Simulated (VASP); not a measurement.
## Single-point calculation, with input and output: Si

The run: single-point calculation of Si (slab, 4 atoms in the cell). Method and program: Kohn-Sham DFT of a periodic cell, PBE with D3(BJ), VASP PAW PBE potentials, recommended, no spin polarisation (VASP 6.6.1).

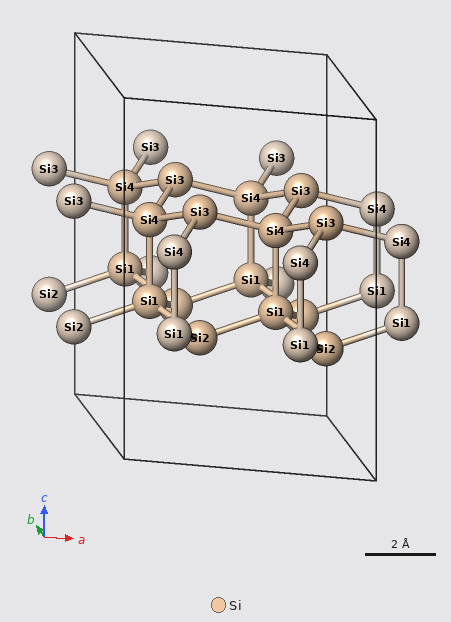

*The structure (ball-and-stick view of the 2 × 2 repeat of the cell, with the vacuum cut short, seen slightly off an axis; neighbours outside the cell are drawn fainter; atoms are numbered from 1 in the order of the input).*

INCAR:
```
SYSTEM = Si
ALGO = Fast
DIPOL = 0.5 0.5 0.345
EDIFF = 1E-6
ENCUT = 520
GGA = PE
IDIPOL = 3
ISIF = 2
ISMEAR = 0
IVDW = 12
LASPH = .True.
LCHARG = .False.
LDIPOL = .True.
LREAL = .False.
LWAVE = .False.
NBANDS = 16
NELM = 80
PREC = Accurate
SIGMA = 0.1
```

KPOINTS:
```
k-points
0
Gamma
  9 9 1
  0 0 0
```

POSCAR:
```
Si
1.0
    3.8472023606      0.0000000000      0.0000000000
   -1.9236011803      3.3317749778      0.0000000000
    0.0000000000      0.0000000000     18.4446971381
Si
4
Direct
    0.3333333333      0.6666666667      0.2793871785
    0.6666666667      0.3333333333      0.2439725611
    0.6666666667      0.3333333333      0.4464524060
    0.3333333333      0.6666666667      0.4110161511
```

Machine: 1 thread of AMD EPYC (Zen 3), 192 GiB of memory available, shared host.

Launch command:
```bash
cat potpaw_PBE.64/Si/POTCAR > POTCAR
mpirun -np 1 vasp_std > vasp.out
```

OSZICAR:
```
N       E                     dE             d eps       ncg     rms          rms(c)
DAV:   1     0.609629323171E+02    0.60963E+02   -0.48138E+03   384   0.706E+02
DAV:   2    -0.148047542583E+02   -0.75768E+02   -0.69265E+02   544   0.123E+02
DAV:   3    -0.199196167269E+02   -0.51149E+01   -0.50163E+01   552   0.321E+01
DAV:   4    -0.200570755877E+02   -0.13746E+00   -0.13725E+00   512   0.702E+00
DAV:   5    -0.200645285650E+02   -0.74530E-02   -0.74526E-02   672   0.154E+00    0.657E+00
RMM:   6    -0.196815197662E+02    0.38301E+00   -0.22294E-01   408   0.164E+00    0.392E+00
RMM:   7    -0.195218371660E+02    0.15968E+00   -0.43345E-01   465   0.256E+00    0.416E-01
RMM:   8    -0.195229395949E+02   -0.11024E-02   -0.37492E-02   473   0.109E+00    0.258E-01
RMM:   9    -0.195220143851E+02    0.92521E-03   -0.75421E-03   539   0.508E-01    0.213E-01
RMM:  10    -0.195213595370E+02    0.65485E-03   -0.14615E-03   490   0.221E-01    0.133E-01
RMM:  11    -0.195207092147E+02    0.65032E-03   -0.13484E-03   486   0.168E-01    0.345E-02
RMM:  12    -0.195206732440E+02    0.35971E-04   -0.40686E-04   498   0.903E-02    0.305E-02
RMM:  13    -0.195206342649E+02    0.38979E-04   -0.56862E-04   501   0.773E-02    0.166E-02
RMM:  14    -0.195206635535E+02   -0.29289E-04   -0.43835E-05   513   0.385E-02    0.748E-03
RMM:  15    -0.195208182121E+02   -0.15466E-03   -0.35977E-05   487   0.312E-02    0.669E-03
RMM:  16    -0.195208452074E+02   -0.26995E-04   -0.90804E-06   461   0.143E-02    0.515E-03
RMM:  17    -0.195209458272E+02   -0.10062E-03   -0.11372E-05   451   0.105E-02    0.372E-03
RMM:  18    -0.195209733998E+02   -0.27573E-04   -0.16764E-06   385   0.559E-03    0.199E-03
RMM:  19    -0.195210104178E+02   -0.37018E-04   -0.53999E-06   432   0.534E-03    0.126E-03
RMM:  20    -0.195210128366E+02   -0.24188E-05   -0.31034E-07   354   0.249E-03    0.584E-04
RMM:  21    -0.195210153489E+02   -0.25123E-05   -0.30300E-07   320   0.185E-03    0.182E-04
RMM:  22    -0.195210155882E+02   -0.23925E-06   -0.57535E-08   229   0.125E-03
   1 F= -.20537114E+02 E0= -.20534002E+02  d E =-.622481E-02
```

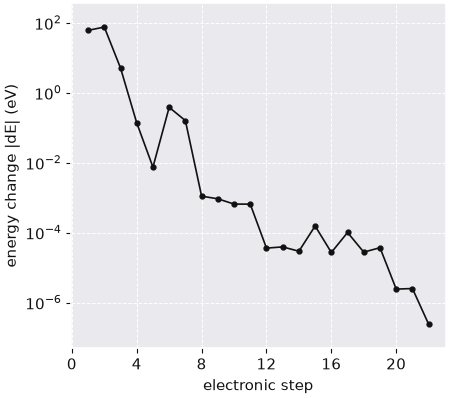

*Convergence of the self-consistent field: energy change |dE| against the electronic step.*

It takes 22 electronic steps. The density is held fixed in the first few steps, and dE rises again when its update begins.

Parts of OUTCAR:
```
SYSTEM = Si
   EDIFF = 1E-6
   ENCUT = 520
   GGA = PE
   ISIF = 2
   ISMEAR = 0
   IVDW = 12
   LASPH = .True.
   LREAL = .False.
   NELM = 80
   PREC = Accurate
 IVDW          = 12
 VDW_S6        =  1.00000000  s6, scaling of the dipole-dipole dispersion
 VDW_S8        =  0.78750002  s8, scaling of the dipole-quadrupole dispersion
 VDW_A1        =  0.42890000  a1, scaling of the critical radii
 VDW_A2        =  4.44070005  a2, offset of the critical radii
 VDW_RADIUS    = 50.20216178  two-body interaction cutoff (in Angstroms)
 VDW_CNRADIUS  = 21.16708996  CN, coordination number cutoff (in Angstroms)

 ion  position               nearest neighbor table
   1  0.333  0.667  0.279-   2 2.32   2 2.32   2 2.32   4 2.43
   2  0.667  0.333  0.244-   1 2.32   1 2.32   1 2.32
   3  0.667  0.333  0.446-   4 2.32   4 2.32   4 2.32
   4  0.333  0.667  0.411-   3 2.32   3 2.32   3 2.32   1 2.43

  LATTYP: Found a hexagonal cell.
 ALAT       =     3.8472023606
 C/A-ratio  =     4.7943142599

  Lattice vectors:

 A1 = (   3.8472023606,   0.0000000000,   0.0000000000)
 A2 = (  -1.9236011803,   3.3317749778,   0.0000000000)
 A3 = (   0.0000000000,   0.0000000000,  18.4446971381)

Analysis of symmetry for initial positions (statically):
=====================================================================
 Subroutine PRICEL returns:
 Original cell was already a primitive cell.

 Routine SETGRP: Setting up the symmetry group for a
 hexagonal supercell.

 Subroutine GETGRP returns: Found  6 space group operations
 (whereof  6 operations were pure point group operations)
 out of a pool of 24 trial point group operations.

The static configuration has the point symmetry C_3v.

Analysis of symmetry for dynamics (positions and initial velocities):
=====================================================================
 Subroutine PRICEL returns:
 Original cell was already a primitive cell.

 Routine SETGRP: Setting up the symmetry group for a
 hexagonal supercell.

 Subroutine GETGRP returns: Found  6 space group operations
 (whereof  6 operations were pure point group operations)
 out of a pool of 24 trial point group operations.

The dynamic configuration has the point symmetry C_3v.

 Subroutine INISYM returns: Found  6 space group operations
 (whereof  6 operations are pure point group operations),
 and found     1 'primitive' translations

----------------------------------------------------------------------------------------

                                     Primitive cell

  volume of cell :     236.4244

  direct lattice vectors                    reciprocal lattice vectors
     3.847202361  0.000000000  0.000000000     0.259929140  0.150070159  0.000000000
    -1.923601180  3.331774978  0.000000000     0.000000000  0.300140318  0.000000000
     0.000000000  0.000000000 18.444697138     0.000000000  0.000000000  0.054216125

  length of vectors
     3.847202361  3.847202361 18.444697138     0.300140318  0.300140318  0.054216125

  position of ions in fractional coordinates (direct lattice)
     0.333333333  0.666666667  0.279387179
     0.666666667  0.333333333  0.243972561
     0.666666667  0.333333333  0.446452406
     0.333333333  0.666666667  0.411016151

  ion indices of the primitive-cell ions
   primitive index   ion index
                 1           1
                 2           2
                 3           3
                 4           4

----------------------------------------------------------------------------------------

 KPOINTS: k-points

Automatic generation of k-mesh.
 Grid dimensions read from file:
 generate k-points for:    9    9    1

 Generating k-lattice:

  Cartesian coordinates                     Fractional coordinates (reciprocal lattice)
     0.028881016  0.016674462  0.000000000     0.111111111  0.000000000  0.000000000
     0.000000000  0.033348924  0.000000000     0.000000000  0.111111111  0.000000000
     0.000000000  0.000000000  0.054216125     0.000000000  0.000000000  1.000000000

  Length of vectors
     0.033348924  0.033348924  0.054216125

  Shift w.r.t. Gamma in fractional coordinates (k-lattice)
     0.000000000  0.000000000  0.000000000

 Subroutine IBZKPT returns following result:
 ===========================================

 Found     12 irreducible k-points:

 Following reciprocal coordinates:
            Coordinates               Weight
  0.000000  0.000000  0.000000      1.000000
  0.111111  0.000000  0.000000      6.000000
  0.222222  0.000000  0.000000      6.000000
  0.333333  0.000000  0.000000      6.000000
  0.444444  0.000000  0.000000      6.000000
  0.111111  0.111111  0.000000      6.000000
  0.222222  0.111111  0.000000     12.000000
  0.333333  0.111111  0.000000     12.000000
  0.444444  0.111111  0.000000      6.000000
  0.222222  0.222222  0.000000      6.000000
  0.333333  0.222222  0.000000     12.000000
  0.333333  0.333333  0.000000      2.000000
   k-points           NKPTS =     12   k-points in BZ     NKDIM =     12   number of bands    NBANDS=     16
   number of dos      NEDOS =    301   number of ions     NIONS =      4
   total plane-waves  NPLWV = 126000
   dimension x,y,z NGX =    30 NGY =   30 NGZ =  140
   dimension x,y,z NGXF=    60 NGYF=   60 NGZF=  280
   ions per type =               4
   NGX,Y,Z   is equivalent  to a cutoff of  12.96, 12.96, 12.62 a.u.
   NGXF,Y,Z  is equivalent  to a cutoff of  25.93, 25.93, 25.24 a.u.
 SYSTEM =  Si
   PREC   = accura    normal or accurate (medium, high low for compatibility)
   ISTART =      0    job   : 0-new  1-cont  2-samecut
   ICHARG =      2    charge: 1-file 2-atom 10-const
   ISPIN  =      1    spin polarized calculation?
   LNONCOLLINEAR =      F non collinear calculations
   LSORBIT =      F    spin-orbit coupling
   LASPH  =      T    aspherical Exc in radial PAW
   ENCUT  =  520.0 eV  38.22 Ry    6.18 a.u.   7.15  7.15 34.29*2*pi/ulx,y,z
   NELM   =     80;   NELMIN=  2; NELMDL= -5     # of ELM steps
   EDIFF  = 0.1E-05   stopping-criterion for ELM
   LREAL  =      F    real-space projection
   EDIFFG = 0.1E-04   stopping-criterion for IOM
   NSW    =      0    number of steps for IOM
   IBRION =     -1    ionic relax: 0-MD 1-quasi-New 2-CG
   NFREE  =      0    steps in history (QN), initial steepest desc. (CG)
   ISIF   =      2    stress and relaxation
   ISYM   =      2    0-nonsym 1-usesym 2-fastsym
   POTIM  = 0.5000    time-step for ionic-motion
   TEBEG  =    0.0;   TEEND  =   0.0 temperature during run
   PSTRESS=    0.0 pullay stress
   NELECT =      16.0000    total number of electrons
   NUPDOWN=      -1.0000    fix difference up-down
   EMIN   =  10.00;   EMAX   =-10.00  energy-range for DOS
   EFERMI =   0.00;   METHOD = LEGACY
   ISMEAR =     0;   SIGMA  =   0.10  broadening in eV -4-tet -1-fermi 0-gaus
   EFERMI_NEDOS =   21; number of points for ismear=-14 and -15
   IALGO  =     68    algorithm
   IMIX   =      4    mixing-type and parameters
     AMIX     =   0.40;   BMIX     =  1.00
     AMIX_MAG =   1.60;   BMIX_MAG =  1.00
  volume/ion in A,a.u.               =      59.11       398.87
  Fermi-wavevector in a.u.,A,eV,Ry     =   0.667141  1.260713  6.055636  0.445077
  Thomas-Fermi vector in A             =   1.741657
   LORBIT       =      0    0 simple, 1 ext, 2 COOP (PROOUT), +10 PAW based schemes
   GGA     = PE    functional components
   LHFCALC =     F    Hartree Fock is set to
   AEXX    =    0.0000 exact exchange contribution
   IVDW    =    12    specifies the selected vdW correction
   LEPSILON=     F    determine dielectric tensor
   LRPA    =     F    only Hartree local field effects (RPA)
 non-spin polarized calculation
 RMM-DIIS sequential band-by-band and
 Gauss-broadening in eV      SIGMA  =   0.10
  energy-cutoff  :      520.00
  volume of cell :      236.42
 maximum number of plane-waves:      6399
 NGX is ok and might be reduce to    30
   NGX = 15   NGY = 15   NGZ = 69

 dipolmoment           0.000000      0.000000     -0.000006 electrons x Angstroem

 number of electron      16.0000001 magnetization

 dipolmoment           0.000000      0.000000      0.000045 electrons x Angstroem

 Free energy of the ion-electron system (eV)
  ---------------------------------------------------
  ext. energy  EPLUGINS =         0.00000000
  ---------------------------------------------------
  free energy    TOTEN  =       -19.52101559 eV

  energy without entropy =      -19.51479078  energy(sigma->0) =      -19.51790318

 E-fermi :  -1.1067     XC(G=0):  -3.9886     alpha+bet : -4.0579

 val. band max:       -1.1663102150   @ k =   0.2222   0.2222   0.0000
 cond. band min:      -1.0446820206   @ k =   0.3333   0.0000   0.0000
 fundamental gap:      0.1216281944
 Fermi energy:        -1.1066948485

 k-point     1 :       0.0000    0.0000    0.0000
  band No.  band energies     occupation
      1     -12.6961      2.00000
      2     -11.4432      2.00000
      3      -6.1807      2.00000
      4      -2.4770      2.00000
      5      -2.3490      2.00000
      6      -2.3490      2.00000
      7      -1.5481      2.00000
      8      -1.5481      2.00000
      9      -0.2037      0.00000
     10       1.1084      0.00000
     11       1.5946      0.00000
     12       1.5946      0.00000
     13       1.7384      0.00000
     14       2.6468      0.00000
     15       2.6468      0.00000
     16       3.2756      0.00000

 k-point     2 :       0.1111    0.0000    0.0000
  band No.  band energies     occupation
      1     -12.5529      2.00000
      2     -11.2982      2.00000
      3      -6.1206      2.00000
      4      -3.3827      2.00000
      5      -2.7302      2.00000
      6      -2.6121      2.00000
      7      -2.1544      2.00000
      8      -1.7964      2.00000
      9       0.1227      0.00000
     10       1.1247      0.00000
     11       1.9967      0.00000
     12       2.0717      0.00000
     13       2.0955      0.00000
     14       3.0339      0.00000
     15       3.1710      0.00000
     16       3.4312      0.00000

 k-point     3 :       0.2222    0.0000    0.0000
  band No.  band energies     occupation
      1     -12.1307      2.00000
      2     -10.8690      2.00000
      3      -6.2382      2.00000
      4      -4.6342      2.00000
      5      -4.3321      2.00000
      6      -3.1184      2.00000
      7      -2.2816      2.00000
      8      -1.8692      2.00000
      9      -0.2781      0.00000
     10       0.7542      0.00000
     11       1.5631      0.00000
     12       3.1244      0.00000
     13       3.1821      0.00000
     14       3.9456      0.00000
     15       4.3248      0.00000
     16       4.4604      0.00000

 k-point     4 :       0.3333    0.0000    0.0000
  band No.  band energies     occupation
      1     -11.4622      2.00000
      2     -10.1841      2.00000
      3      -7.3247      2.00000
      4      -5.9682      2.00000
      5      -4.6269      2.00000
      6      -3.5496      2.00000
      7      -2.6995      2.00000
      8      -1.3013      1.99407
      9      -1.0447      0.38049
     10       0.1863      0.00000
     11       1.0788      0.00000
     12       3.2998      0.00000
     13       3.3232      0.00000
     14       3.8387      0.00000
     15       4.7442      0.00000
     16       5.6871      0.00000

 k-point     5 :       0.4444    0.0000    0.0000
  band No.  band energies     occupation
      1     -10.7087      2.00000
      2      -9.3900      2.00000
      3      -8.4887      2.00000
      4      -7.2608      2.00000
      5      -4.1590      2.00000
      6      -3.7837      2.00000
      7      -2.9275      2.00000
      8      -1.7631      2.00000
      9      -0.7489      0.00000
     10      -0.2160      0.00000
     11       0.8648      0.00000
     12       2.2677      0.00000
     13       3.6433      0.00000
     14       3.8545      0.00000
     15       5.3453      0.00000
     16       5.8421      0.00000

 [... the levels of 6 k-points are left out ...]

 k-point    12 :       0.3333    0.3333    0.0000
  band No.  band energies     occupation
      1      -9.8425      2.00000
      2      -9.0375      2.00000
      3      -8.3150      2.00000
      4      -7.9848      2.00000
      5      -5.8065      2.00000
      6      -4.8259      2.00000
      7      -3.4136      2.00000
      8      -2.0847      2.00000
      9      -0.1834      0.00000
     10       1.5291      0.00000
     11       2.1921      0.00000
     12       4.2965      0.00000
     13       4.5775      0.00000
     14       4.7800      0.00000
     15       5.0622      0.00000
     16       5.8271      0.00000

------------------------ aborting loop because EDIFF is reached ----------------------------------------

 vacuum level on the upper side and lower side of the slab       (xc-potential included)        -0.110        -0.113

 Edisp (eV)   -1.01610

 E8    (eV) :    -0.4420

  FORCE on cell =-STRESS in cart. coord.  units (eV):
  Direction    XX          YY          ZZ          XY          YZ          ZX
  --------------------------------------------------------------------------------------
  -------------------------------------------------------------------------------------
  Total      -0.22188    -0.22188    -0.04457     0.00000     0.00000     0.00000
  in kB      -1.50364    -1.50364    -0.30205     0.00000     0.00000     0.00000
  external pressure =       -1.10 kB  Pullay stress =        0.00 kB

 VOLUME and BASIS-vectors are now :
 -----------------------------------------------------------------------------
  energy-cutoff  :      520.00
  volume of cell :      236.42
      direct lattice vectors                 reciprocal lattice vectors
     3.847202361  0.000000000  0.000000000     0.259929140  0.150070159  0.000000000
    -1.923601180  3.331774978  0.000000000     0.000000000  0.300140318  0.000000000
     0.000000000  0.000000000 18.444697138     0.000000000  0.000000000  0.054216125

 POSITION                                       TOTAL-FORCE (eV/Angst)
 -----------------------------------------------------------------------------------
     -0.00000      2.22118      5.15321        -0.000000      0.000000     -0.000963
      1.92360      1.11059      4.50000         0.000000     -0.000000      0.007458
      1.92360      1.11059      8.23468         0.000000     -0.000000     -0.008869
     -0.00000      2.22118      7.58107        -0.000000     -0.000000      0.002374
 -----------------------------------------------------------------------------------
    total drift:                               -0.000000      0.000000      0.000091

  FREE ENERGIE OF THE ION-ELECTRON SYSTEM (eV)
  ---------------------------------------------------
  free  energy   TOTEN  =       -20.5371143401 eV

  energy  without entropy=      -20.5308895301  energy(sigma->0) =      -20.53400194

 vacuum level on the upper side and lower side of the slab         3.512         3.513
```

CONTCAR:
```
Si
   1.00000000000000
     3.8472023605999999    0.0000000000000000    0.0000000000000000
    -1.9236011802999999    3.3317749777999999    0.0000000000000000
     0.0000000000000000    0.0000000000000000   18.4446971381000004
  Si
     4
Direct
     0.3333333332999970    0.6666666667000030    0.2793871785000022
     0.6666666667000030    0.3333333332999970    0.2439725611000014
     0.6666666667000030    0.3333333332999970    0.4464524059999988
     0.3333333332999970    0.6666666667000030    0.4110161511000001

  0.00000000E+00  0.00000000E+00  0.00000000E+00
  0.00000000E+00  0.00000000E+00  0.00000000E+00
  0.00000000E+00  0.00000000E+00  0.00000000E+00
  0.00000000E+00  0.00000000E+00  0.00000000E+00
```

Summary:

```json
{"quantity": "outcome", "value": "converged"}
{"quantity": "electrons treated", "value": "16"}
{"quantity": "free energy", "value": "−20.5371 eV"}
{"quantity": "dispersion energy", "value": "−1.0161 eV"}
{"quantity": "Fermi energy", "value": "−1.107 eV"}
{"quantity": "gap on the k-point mesh", "value": "0.12 eV"}
{"quantity": "largest force (length of the vector)", "value": "0.009 eV/Å"}
{"quantity": "wall time", "value": "1.8 min"}
{"quantity": "peak memory", "value": "0.3 GiB"}
```
